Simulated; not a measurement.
# SrRu3: a trial structure relaxed, part 2 of 4

Aim: relax SrRu3 from this start, A15 type (Pm-3n, No. 223), and see where it ends.

DFT PBE, scalar-relativistic, plane waves, PAW. Earlier steps stand in the parts before.

### 3 A loose first relaxation

Changes to input.yaml since step 2:

```diff
@@ -27 +27,6 @@
   eigenvalues: true
+relax:
+  adjacent_minimum: "off"
+  f_tol: 0.04
+  max_steps: 70
+  cell: { stress_tol: 0.4 }
```

The run is started by

```bash
$ dft run input.yaml --threads 1 --pin off --max-ram 2560MiB --backend cpu --events-out ev --progress --plain --runs-dir out
```

Log:

```text
Warning: RAYON_NUM_THREADS=1 ignored (pool sized by the plan → 1); use --threads N
Engine: dft, x86_64-unknown-linux-gnu
Pseudopotentials: kind: paw
Pseudopotential: Sr, paw, valence charge 10, recommended cutoff 420 eV (normal), Sr.paw
Pseudopotential: Ru, paw, valence charge 16, recommended cutoff 420 eV (normal), Ru.paw
Functional definition: PBE
  parameter kappa = 0.804
  parameter beta = 0.06672455060314922
  exchange = pbe_x(kappa = kappa, mu = beta*pi^2/3)
  correlation = pbe_c(beta = beta)
Crystal: 8 atoms, lattice volume = 148.179 Å³
Basis set: ecut = 420 eV, 2945 PW (Γ), exchange–correlation on 72×72×72 points (8 copies of the dense FFT grid, shifted against one another)
Bands: 70, of which v1, the nominal top of the filled ones, is band 58 counted from 1 (57 counted from 0)
Symmetry: 48 space group operations
Space group: Pm-3n (ITA 223), of the structure as read, at distance tolerance 5.3e-5 Å
k-points: 10 of 64
Non-local potential: Sr, projectors of the file, l = 0: 3, l = 1: 2, l = 2: 2
Non-local potential: Ru, projectors of the file, l = 0: 3, l = 1: 2, l = 2: 2, l = 3: 1
PAW form: soft (Blöchl's): semilocal exchange-correlation on the pseudo side does not see the compensation charge
PAW one-centre angular grid: Sr, 110 points (default); XC on 64 Gauss nodes
PAW one-centre angular grid: Ru, 590 points (default); XC on 64 Gauss nodes
Initial density: superposition of atomic densities (neutral atoms: chi_scale 0, normalization atom), corrected by the library's trained network
Initial wavefunctions: pseudopotential atomic-orbital guess
Functional: x = pbe(κ = 0.804, μ = 0.2195149727645171), c = pbe(β = 0.06672455060314922)
SCF iter   1: F=—  HF=-42351.372487 eV  |F-HF|=—  |Δ(HF+E_count)|=         —  Δρ=1.05e-2  dr2=5.28e-2  ethr=1.77e-3  ⟨swp⟩=6.4  Hψ=2782  notcnv=0
preconditioner: auto → Kerker (q_TF=auto, 2.619 Å⁻¹)  [metal: Δε(μ)=0.056 eV  Ē_g=6.169 eV  σ=0.100 eV  W_gap=0.31  n_scr=32 (ndim 8)  ℏωp=24.4 eV  f_vac=0.000  D(μ)=11.23/eV (n_scr^D=122)]
SCF iter   2: F=—  HF=-42351.365202 eV  |F-HF|=—  |Δ(HF+E_count)|=   7.28e-3  Δρ=4.63e-3  dr2=1.05e-2  ethr=4.55e-5  ⟨swp⟩=2.1  Hψ=1090  notcnv=0
SCF iter   3: F=—  HF=-42351.363163 eV  |F-HF|=—  |Δ(HF+E_count)|=   2.04e-3  Δρ=9.41e-4  dr2=5.14e-4  ethr=9.06e-6  ⟨swp⟩=2.6  Hψ=1306  notcnv=0
SCF iter   4: F=—  HF=-42351.363178 eV  |F-HF|=—  |Δ(HF+E_count)|=   1.53e-5  Δρ=1.79e-4  dr2=4.54e-5  ethr=4.43e-7  ⟨swp⟩=2.3  Hψ=1132  notcnv=0
SCF iter   5: F=—  HF=-42351.363356 eV  |F-HF|=—  |Δ(HF+E_count)|=   1.78e-4  Δρ=4.71e-5  dr2=4.82e-6  ethr=3.92e-8  ⟨swp⟩=2.4  Hψ=1052  notcnv=0
SCF iter   6: F=—  HF=-42351.363355 eV  |F-HF|=—  |Δ(HF+E_count)|=   1.09e-6  Δρ=9.37e-6  dr2=1.74e-7  ethr=4.15e-9  ⟨swp⟩=2.1  Hψ=1078  notcnv=0
SCF iter   7: F=-42351.363355 eV  HF=-42351.363355 eV  |F-HF|=1.50e-8  |Δ(HF+E_count)|=   2.77e-8  Δρ=2.65e-6  dr2=2.11e-8  ethr=8.62e-11  ⟨swp⟩=8.8  Hψ=2668  notcnv=0
SCF 1 converged in 7 iterations: F = -42351.363355 eV  dr2 = 2.11e-8
relax step   1: F+E_penalty+E_count = -42351.36335516 eV  Δ(F+E_penalty+E_count) = +0.000e0 eV  max|allowed force component| = 3.238e-17 eV/Å  Δτ_max = 0.0000 Å  P = -4.786 GPa  Ω = 148.179 Å³  (7 SCF iters, dr2 threshold 1.00e-7 eV, accepted)
Crystal: 8 atoms, lattice volume = 132.066 Å³
Basis set: ecut = 420 eV, 2553 PW (Γ), exchange–correlation on 72×72×72 points (8 copies of the dense FFT grid, shifted against one another)
Initial density: handed on by an earlier stage of this run
Initial wavefunctions: those handed on with the density
iter 1 solved again at ethr=3.20e-4 eV; its pass at ethr=3.10e-3 eV (dr2=3.71e-1 eV) is discarded
SCF iter   1: F=—  HF=-42351.220844 eV  |F-HF|=—  |Δ(HF+E_count)|=         —  Δρ=1.36e-2  dr2=3.80e-1  ethr=3.20e-4  ⟨swp⟩=1.1  Hψ=3210  notcnv=0
preconditioner: auto → Kerker (q_TF=auto, 2.670 Å⁻¹)  [metal: Δε(μ)=0.064 eV  Ē_g=6.679 eV  σ=0.100 eV  W_gap=0.35  n_scr=32 (ndim 8)  ℏωp=25.8 eV  f_vac=0.000  D(μ)=9.04/eV (n_scr^D=92)]
SCF iter   2: F=—  HF=-42351.154269 eV  |F-HF|=—  |Δ(HF+E_count)|=   6.66e-2  Δρ=6.40e-3  dr2=9.09e-2  ethr=3.20e-4  ⟨swp⟩=2.1  Hψ=879  notcnv=0
SCF iter   3: F=—  HF=-42351.135425 eV  |F-HF|=—  |Δ(HF+E_count)|=   1.88e-2  Δρ=1.51e-3  dr2=4.02e-3  ethr=7.84e-5  ⟨swp⟩=2.0  Hψ=955  notcnv=0
SCF iter   4: F=—  HF=-42351.134447 eV  |F-HF|=—  |Δ(HF+E_count)|=   9.78e-4  Δρ=3.03e-4  dr2=1.61e-4  ethr=3.46e-6  ⟨swp⟩=2.2  Hψ=1053  notcnv=0
SCF iter   5: F=—  HF=-42351.134640 eV  |F-HF|=—  |Δ(HF+E_count)|=   1.93e-4  Δρ=7.68e-5  dr2=7.47e-6  ethr=1.39e-7  ⟨swp⟩=2.1  Hψ=1001  notcnv=0
SCF iter   6: F=-42351.134639 eV  HF=-42351.134639 eV  |F-HF|=1.73e-8  |Δ(HF+E_count)|=   1.02e-6  Δρ=1.48e-5  dr2=2.18e-7  ethr=6.90e-10  ⟨swp⟩=8.3  Hψ=3258  notcnv=0
SCF 2 converged in 6 iterations: F = -42351.134639 eV  dr2 = 2.18e-7
relax step   2: F+E_penalty+E_count = -42351.13463909 eV  Δ(F+E_penalty+E_count) = +2.287e-1 eV  max|allowed force component| = 3.303e-17 eV/Å  Δτ_max = 0.0000 Å  P = +11.133 GPa  Ω = 132.066 Å³  energy of the carried Pulay correction = +4.013e-3 eV  (6 SCF iters, dr2 threshold 8.00e-7 eV, rejected (line search))
Crystal: 8 atoms, lattice volume = 142.937 Å³
Basis set: ecut = 420 eV, 2801 PW (Γ), exchange–correlation on 72×72×72 points (8 copies of the dense FFT grid, shifted against one another)
iter 1 solved again at ethr=1.61e-4 eV; its pass at ethr=3.10e-3 eV (dr2=1.87e-1 eV) is discarded
SCF iter   1: F=—  HF=-42351.500317 eV  |F-HF|=—  |Δ(HF+E_count)|=         —  Δρ=9.20e-3  dr2=1.94e-1  ethr=1.61e-4  ⟨swp⟩=2.0  Hψ=2998  notcnv=0
preconditioner: auto → Kerker (q_TF=auto, 2.635 Å⁻¹)  [metal: Δε(μ)=0.050 eV  Ē_g=6.273 eV  σ=0.100 eV  W_gap=0.28  n_scr=32 (ndim 8)  ℏωp=24.8 eV  f_vac=0.000  D(μ)=10.49/eV (n_scr^D=122)]
SCF iter   2: F=—  HF=-42351.466525 eV  |F-HF|=—  |Δ(HF+E_count)|=   3.38e-2  Δρ=4.33e-3  dr2=4.68e-2  ethr=1.61e-4  ⟨swp⟩=2.0  Hψ=813  notcnv=0
SCF iter   3: F=—  HF=-42351.456997 eV  |F-HF|=—  |Δ(HF+E_count)|=   9.53e-3  Δρ=1.10e-3  dr2=2.40e-3  ethr=4.03e-5  ⟨swp⟩=2.0  Hψ=933  notcnv=0
SCF iter   4: F=—  HF=-42351.456400 eV  |F-HF|=—  |Δ(HF+E_count)|=   5.97e-4  Δρ=2.42e-4  dr2=1.31e-4  ethr=2.07e-6  ⟨swp⟩=2.3  Hψ=1136  notcnv=0
SCF iter   5: F=—  HF=-42351.456370 eV  |F-HF|=—  |Δ(HF+E_count)|=   3.00e-5  Δρ=7.68e-5  dr2=9.32e-6  ethr=1.13e-7  ⟨swp⟩=2.0  Hψ=1008  notcnv=0
SCF iter   6: F=—  HF=-42351.456629 eV  |F-HF|=—  |Δ(HF+E_count)|=   2.59e-4  Δρ=1.35e-5  dr2=2.08e-7  ethr=8.03e-9  ⟨swp⟩=2.1  Hψ=1253  notcnv=0
SCF iter   7: F=—  HF=-42351.456629 eV  |F-HF|=—  |Δ(HF+E_count)|=   1.20e-8  Δρ=2.86e-6  dr2=9.10e-9  ethr=1.79e-10  ⟨swp⟩=2.2  Hψ=1011  notcnv=0
SCF iter   8: F=-42351.456629 eV  HF=-42351.456629 eV  |F-HF|=3.35e-10  |Δ(HF+E_count)|=  6.40e-10  Δρ=6.72e-7  dr2=6.06e-10  ethr=4.41e-12  ⟨swp⟩=5.9  Hψ=2587  notcnv=0
SCF 3 converged in 8 iterations: F = -42351.456629 eV  dr2 = 6.06e-10
relax step   3: F+E_penalty+E_count = -42351.45662895 eV  Δ(F+E_penalty+E_count) = -9.327e-2 eV  max|allowed force component| = 9.010e-17 eV/Å  Δτ_max = 0.0000 Å  P = -0.695 GPa  Ω = 142.937 Å³  energy of the carried Pulay correction = +1.257e-3 eV  (8 SCF iters, accepted)
Crystal: 8 atoms, lattice volume = 142.166 Å³
iter 1 solved again at ethr=7.28e-7 eV; its pass at ethr=3.10e-3 eV (dr2=8.44e-4 eV) is discarded
SCF iter   1: F=—  HF=-42351.458502 eV  |F-HF|=—  |Δ(HF+E_count)|=         —  Δρ=6.64e-4  dr2=1.00e-3  ethr=7.28e-7  ⟨swp⟩=2.0  Hψ=2847  notcnv=0
preconditioner: auto → Kerker (q_TF=auto, 2.637 Å⁻¹)  [metal: Δε(μ)=0.050 eV  Ē_g=6.327 eV  σ=0.100 eV  W_gap=0.27  n_scr=32 (ndim 8)  ℏωp=24.9 eV  f_vac=0.000  D(μ)=10.22/eV (n_scr^D=92)]
SCF iter   2: F=—  HF=-42351.458329 eV  |F-HF|=—  |Δ(HF+E_count)|=   1.73e-4  Δρ=2.99e-4  dr2=2.23e-4  ethr=7.28e-7  ⟨swp⟩=2.2  Hψ=860  notcnv=0
SCF iter   3: F=—  HF=-42351.458541 eV  |F-HF|=—  |Δ(HF+E_count)|=   2.12e-4  Δρ=7.73e-5  dr2=1.42e-5  ethr=1.92e-7  ⟨swp⟩=2.0  Hψ=915  notcnv=0
iter 4 did not close the SCF: its close was put off for the readings that it lacked (scf_convergence_deferred on its scf_iter line)
SCF iter   4: F=-42351.458537 eV  HF=-42351.458537 eV  |F-HF|=2.15e-7  |Δ(HF+E_count)|=   3.62e-6  Δρ=1.68e-5  dr2=4.79e-7  ethr=1.23e-8  ⟨swp⟩=2.0  Hψ=945  notcnv=0
iter 5 did not close the SCF: its close was put off for the readings that it lacked (scf_convergence_deferred on its scf_iter line)
SCF iter   5: F=-42351.458537 eV  HF=-42351.458537 eV  |F-HF|=1.37e-8  |Δ(HF+E_count)|=   9.77e-8  Δρ=3.92e-6  dr2=2.35e-8  ethr=4.13e-10  ⟨swp⟩=2.1  Hψ=982  notcnv=0
SCF iter   6: F=-42351.458537 eV  HF=-42351.458537 eV  |F-HF|=1.21e-9  |Δ(HF+E_count)|=   3.39e-9  Δρ=1.23e-6  dr2=2.39e-9  ethr=2.02e-11  ⟨swp⟩=2.4  Hψ=2210  notcnv=0
SCF 4 converged in 6 iterations: F = -42351.458537 eV  dr2 = 2.39e-9
relax step   4: F+E_penalty+E_count = -42351.45853710 eV  Δ(F+E_penalty+E_count) = -1.908e-3 eV  max|allowed force component| = 5.493e-17 eV/Å  Δτ_max = 0.0000 Å  P = -0.017 GPa  Ω = 142.166 Å³  energy of the carried Pulay correction = +1.445e-3 eV  (6 SCF iters, dr2 threshold 8.00e-7 eV, accepted)
Initial wavefunctions: pseudopotential atomic-orbital guess (no wavefunctions were taken with the density)
iter 1 solved again at ethr=8.63e-7 eV; its pass at ethr=3.10e-3 eV (dr2=1.00e-3 eV) is discarded
SCF iter   1: F=—  HF=-42351.456435 eV  |F-HF|=—  |Δ(HF+E_count)|=         —  Δρ=1.12e-4  dr2=2.98e-6  ethr=8.63e-7  ⟨swp⟩=3.3  Hψ=4384  notcnv=0
eigensolver tolerance schedule: the retry pair's looser diagonalisation over-reported the residual by 334.55 of it (diagonalisation noise at 0.10 of the residual, at the tolerance the schedule requests for it); recorded, not acted on — ethr = c·dr2/N_el stays at c = 1.0e-1
preconditioner: auto → Kerker (q_TF=auto, 2.637 Å⁻¹)  [metal: Δε(μ)=0.050 eV  Ē_g=6.324 eV  σ=0.100 eV  W_gap=0.28  n_scr=32 (ndim 8)  ℏωp=24.9 eV  f_vac=0.000  D(μ)=10.22/eV (n_scr^D=92)]
SCF iter   2: F=—  HF=-42351.456697 eV  |F-HF|=—  |Δ(HF+E_count)|=   2.62e-4  Δρ=5.60e-5  dr2=6.56e-7  ethr=2.57e-9  ⟨swp⟩=2.6  Hψ=1336  notcnv=0
SCF iter   3: F=—  HF=-42351.456697 eV  |F-HF|=—  |Δ(HF+E_count)|=   2.77e-7  Δρ=6.30e-6  dr2=9.91e-9  ethr=5.66e-10  ⟨swp⟩=2.0  Hψ=1280  notcnv=0
iter 4 did not close the SCF: its close was put off for the readings that it lacked (scf_convergence_deferred on its scf_iter line)
SCF iter   4: F=-42351.456697 eV  HF=-42351.456697 eV  |F-HF|=2.18e-11  |Δ(HF+E_count)|=   7.33e-9  Δρ=5.01e-7  dr2=2.17e-10  ethr=8.55e-12  ⟨swp⟩=2.1  Hψ=1285  notcnv=0
iter 5 did not close the SCF: its close was put off for the readings that it lacked (scf_convergence_deferred on its scf_iter line)
SCF iter   5: F=-42351.456697 eV  HF=-42351.456697 eV  |F-HF|=7.28e-12  |Δ(HF+E_count)|=  4.37e-11  Δρ=1.87e-7  dr2=2.52e-11  ethr=1.00e-12  ⟨swp⟩=1.0  Hψ=700  notcnv=0
iter 6 did not close the SCF: its close was put off for the readings that it lacked (scf_convergence_deferred on its scf_iter line)
SCF iter   6: F=-42351.456697 eV  HF=-42351.456697 eV  |F-HF|=7.28e-12  |Δ(HF+E_count)|=  7.28e-12  Δρ=2.38e-8  dr2=9.35e-13  ethr=1.00e-12  ⟨swp⟩=1.0  Hψ=700  notcnv=0
iter 7 did not close the SCF: its close was put off for the readings that it lacked (scf_convergence_deferred on its scf_iter line)
SCF iter   7: F=-42351.456697 eV  HF=-42351.456697 eV  |F-HF|=7.28e-12  |Δ(HF+E_count)|=  2.18e-11  Δρ=5.51e-9  dr2=8.35e-14  ethr=1.00e-12  ⟨swp⟩=1.0  Hψ=700  notcnv=0
SCF iter   8: F=-42351.456697 eV  HF=-42351.456697 eV  |F-HF|=0.00e0  |Δ(HF+E_count)|=  7.28e-12  Δρ=1.49e-9  dr2=1.94e-15  ethr=1.00e-12  ⟨swp⟩=1.3  Hψ=1449  notcnv=0
SCF 5 converged in 8 iterations: F = -42351.456697 eV  dr2 = 1.94e-15
relax step   5: F+E_penalty+E_count = -42351.45669697 eV  Δ(F+E_penalty+E_count) = +1.840e-3 eV  max|allowed force component| = 5.089e-17 eV/Å  Δτ_max = 0.0000 Å  P = -0.000 GPa  Ω = 142.166 Å³  stress off target by 2.31e-5 GPa  SCF on the basis re-selected at this cell (its energy is not comparable with the rows above)  (8 SCF iters)
basis re-selected at this cell: Δ(F+E_penalty+E_count) = +1.840e-3 eV, ΔP = +0.017 GPa vs the last step (what re-selecting the basis moved, of the pressure what is left beyond the Pulay correction that the steps carried, after the strain that the cell walked since its last selection, with what the two solves' SCF thresholds leave and, on support functions, any second-order correction that the steps lacked; it is no measure of the basis error at this ecutwfc). This SCF's stress stands 2.31e-5 GPa from its target on what of the cell is left free (relax.cell.stress_tol is 4.00e-1 GPa) and its largest allowed force component is 5.09e-17 eV/Å (relax.f_tol is 4.00e-2 eV/Å): within both
SCF converged after 8 iterations
Free energy (F): -42351.456697 eV
Harris-Foulkes:  -42351.456697 eV  (|F-HF|=0.00e0)
Internal energy: -42351.405583 eV  (E = F + TS)
E sigma→0 (E₀):  -42351.431140 eV
Entropy (-TS):   -0.051114 eV (-6.389 meV/atom)
Fermi energy:    16.937135 eV
--- Per-component energies (eV) ---
  E_band       = -858.385645
  E_kinetic    = 3591.208058
  E_local      = -10617.041905  (includes V_loc(G=0)·N_el)
  E_nonlocal   = 2483.286697
  E_hartree    = 3430.128835
  E_xc         = -1485.435925
  E_vxc        = -1753.037551  (∫ρ·V_xc dr)
  E_paw        = -26161.674294  (= ΣΔE_a)
  E_vpaw       = -1423.057491  (= ΣTr[D̂ρ^β])
  E_aug_tail   = -0.001121  (compensation charges beyond the density's cutoff)
  E_ewald      = -13591.875927
  E_smearing   = -0.051114  (= −TS)
  E_closure    = 0.000000  (closes the sum)
  Σ components = -42351.456697   (vs F -42351.456697, Δ=0.00e0)
--- Forces (eV/Å), atoms counted from 1 ---
  atom   1  Sr     0.00000000    -0.00000000     0.00000000
  atom   2  Sr    -0.00000000     0.00000000    -0.00000000
  atom   3  Ru    -0.00000000     0.00000000    -0.00000000
  atom   4  Ru     0.00000000    -0.00000000     0.00000000
  atom   5  Ru    -0.00000000    -0.00000000     0.00000000
  atom   6  Ru     0.00000000     0.00000000     0.00000000
  atom   7  Ru     0.00000000    -0.00000000     0.00000000
  atom   8  Ru    -0.00000000     0.00000000    -0.00000000
  max |Σ_I F_I| component: 2.54e-17 eV/Å
--- Stress (GPa, compression-positive) ---
       -0.000023      -0.000000      -0.000000
       -0.000000      -0.000023      -0.000000
       -0.000000      -0.000000      -0.000023
  P = ⅓ Tr σ = -0.0000 GPa (-0.000 kbar)
--- Band table (eV; the first three rows and the last of 10) ---
  k-point 0: bands = ["-55.3758", "-55.3585", "-55.3585", "-55.2805", "-55.2805", "-55.2805", "-25.9613", "-25.9613", "-25.9177", "-25.3185", "-25.3185", "-25.3185", "-25.2314", "-25.2314", "-25.2314", "-25.1972", "-25.1972", "-25.1972", "-25.1956", "-25.1956", "-25.1956", "-25.1621", "-25.1621", "-25.1621", "-16.5331", "-16.5148", "1.0277", "1.0277", "1.0277", "1.0854", "1.0854", "1.0854", "11.1979", "12.5131", "12.5131", "13.2803", "13.2803", "13.2803", "13.3503", "14.2991", "14.6079", "14.6079", "14.6079", "14.7435", "14.8942", "14.8942", "14.8942", "14.9769", "14.9769", "16.3802", "16.3802", "16.3802", "16.6082", "16.6082", "16.6082", "17.1803", "17.1803", "17.2566", "17.2566", "17.2566", "17.2705", "17.2705", "17.3040", "17.3040", "17.3040", "20.6672", "20.6672", "20.6672", "21.4196", "21.4196"]
  k-point 1: bands = ["-55.3713", "-55.3603", "-55.3491", "-55.2927", "-55.2805", "-55.2805", "-25.9577", "-25.9411", "-25.8406", "-25.3363", "-25.3149", "-25.3149", "-25.3013", "-25.2323", "-25.2323", "-25.2181", "-25.2117", "-25.2117", "-25.1907", "-25.1785", "-25.1785", "-25.1673", "-25.1673", "-25.1670", "-16.5275", "-16.5148", "1.0139", "1.0411", "1.0411", "1.0498", "1.0851", "1.0851", "11.6837", "12.4410", "12.8965", "13.2501", "13.4098", "13.4098", "13.5994", "14.1682", "14.2920", "14.2920", "14.3681", "14.5476", "14.5988", "15.0486", "15.0486", "15.2149", "15.3130", "15.9879", "16.3250", "16.3250", "16.3923", "16.5041", "16.5041", "16.9183", "17.0219", "17.1415", "17.1945", "17.1945", "17.4530", "17.4530", "17.4731", "17.5311", "17.5700", "19.3306", "19.6694", "19.6694", "21.0059", "21.9852"]
  k-point 2: bands = ["-55.3651", "-55.3651", "-55.3217", "-55.3217", "-55.2805", "-55.2805", "-25.9487", "-25.9487", "-25.5927", "-25.5927", "-25.3116", "-25.3116", "-25.2600", "-25.2600", "-25.2326", "-25.2326", "-25.2154", "-25.2154", "-25.1799", "-25.1799", "-25.1788", "-25.1788", "-25.1654", "-25.1654", "-16.5184", "-16.5184", "1.0075", "1.0075", "1.0538", "1.0538", "1.0855", "1.0855", "12.4028", "12.4028", "13.3035", "13.3035", "13.5633", "13.5633", "13.6826", "13.6826", "14.0456", "14.0456", "14.5139", "14.5139", "14.8601", "14.8601", "15.2635", "15.2635", "15.6117", "15.6117", "15.8604", "15.8604", "16.3573", "16.3573", "16.4798", "16.4798", "16.8165", "16.8165", "17.3934", "17.3934", "17.5784", "17.5784", "17.8564", "17.8564", "18.1435", "18.1435", "18.6816", "18.6816", "22.2213", "22.2213"]
  k-point 9: bands = ["-55.3225", "-55.3225", "-55.3225", "-55.3225", "-55.3225", "-55.3225", "-25.5959", "-25.5959", "-25.5959", "-25.5959", "-25.5959", "-25.5959", "-25.2948", "-25.2948", "-25.2154", "-25.2154", "-25.2154", "-25.2154", "-25.2154", "-25.2154", "-25.1865", "-25.1865", "-25.1865", "-25.1865", "-16.5077", "-16.5077", "1.0409", "1.0409", "1.0409", "1.0409", "1.0409", "1.0409", "13.6245", "13.6245", "13.6245", "13.6245", "13.6245", "13.6245", "14.6606", "14.6606", "14.6606", "14.6606", "14.6634", "14.6634", "14.6634", "14.6634", "14.6634", "14.6634", "14.9353", "14.9353", "15.5980", "15.5980", "15.5980", "15.5980", "15.5980", "15.5980", "16.6895", "16.6895", "16.6895", "16.6895", "16.6895", "16.6895", "18.7635", "18.7635", "18.7635", "18.7635", "18.7635", "18.7635", "19.6500", "19.6500"]
--- Relaxed structure (4 steps of the walk, 3 accepted, 1 SCFs on fresh bases) ---
  F+E_penalty+E_count = -42351.45669697 eV   max|allowed force component| = 5.089e-17 eV/Å   (the final SCF, on the basis selected at the relaxed cell)
  cell:  # Å, volume = 142.1660 Å³
    - [5.219136212497833, 6.4197664812907865e-34, 3.209883240645392e-35]
    - [1.2839532962581572e-34, 5.219136212497833, 0.0]
    - [3.209883240645392e-35, 1.2839532962581572e-34, 5.219136212497833]
  atoms:
    - { symbol: Sr, position: [-2.1562325096102314e-36, 6.82412046997524e-36, 4.738972548593918e-38] }
    - { symbol: Sr, position: [0.49999999999999994, 0.49999999999999994, 0.49999999999999994] }
    - { symbol: Ru, position: [-8.790794077641716e-36, 0.49999999999999994, 0.24999999999999997] }
    - { symbol: Ru, position: [-1.4951458390813804e-35, 0.49999999999999994, 0.7499999999999999] }
    - { symbol: Ru, position: [0.24999999999999997, -4.7010607682051656e-35, 0.49999999999999994] }
    - { symbol: Ru, position: [0.75, -2.1230597017700742e-35, 0.49999999999999994] }
    - { symbol: Ru, position: [0.49999999999999994, 0.75, -2.985552705614167e-36] }
    - { symbol: Ru, position: [0.49999999999999994, 0.24999999999999997, 4.73897254859393e-38] }
```

Wall time 41 s (1 thread of Intel Xeon Platinum 8259CL at 2.50GHz (Skylake/Cascade Lake), shared host); peak memory 0.49 GiB.

The steps of the relaxation:

| step | energy from step 1 (eV/cell) | largest force component (eV/Å) | pressure (GPa) | volume (Å³) |
| --- | --- | --- | --- | --- |
| 1 | 0.0000 | 0.0000 | -4.79 | 148.18 |
| 2 | 0.2287 | 0.0000 | 11.13 | 132.07 |
| 3 | -0.0933 | 0.0000 | -0.69 | 142.94 |
| 4 | -0.0952 | 0.0000 | -0.02 | 142.17 |
| 5 | -0.0933 | 0.0000 | 0.00 | 142.17 |

Step 1 is the start. Step 5 repeats the geometry before it on a plane-wave basis chosen anew for that cell, so its energy need not be comparable with the rows above. Step 2 was tried and not accepted.

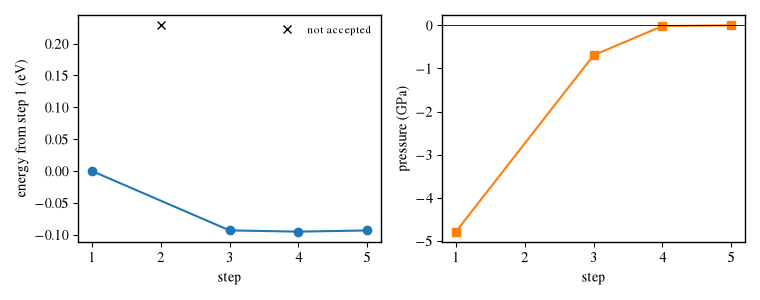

Energy and pressure along the relaxation.

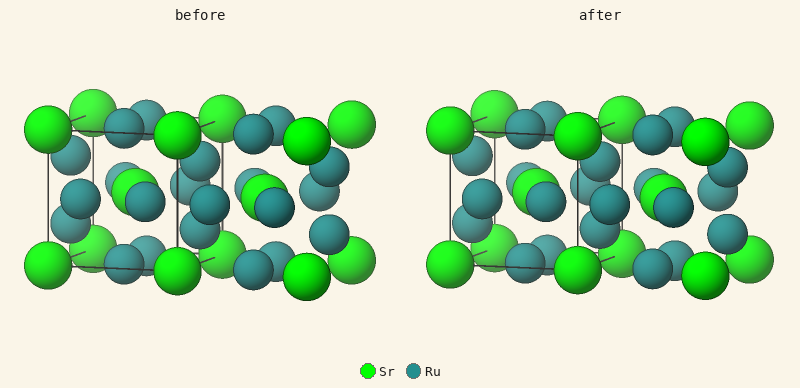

The structure before (left) and after (right) the relaxation, drawn at the same scale. The change is too small to see at this scale.

|  | before | after | change |
| --- | --- | --- | --- |
| a (Å) | 5.292 | 5.219 | -1.4 % |
| b (Å) | 5.292 | 5.219 | -1.4 % |
| c (Å) | 5.292 | 5.219 | -1.4 % |
| volume (Å³/atom) | 18.52 | 17.77 | -4.1 % |
| shortest distance (Å) | 2.646 | 2.610 | -1.4 % |
| space group (0.01 Å) | Pm-3n | Pm-3n | same |

Forces and stress were held to the start's 48 operations: a distortion of lower symmetry was not tested.

(Continued in part 3 of 4.)
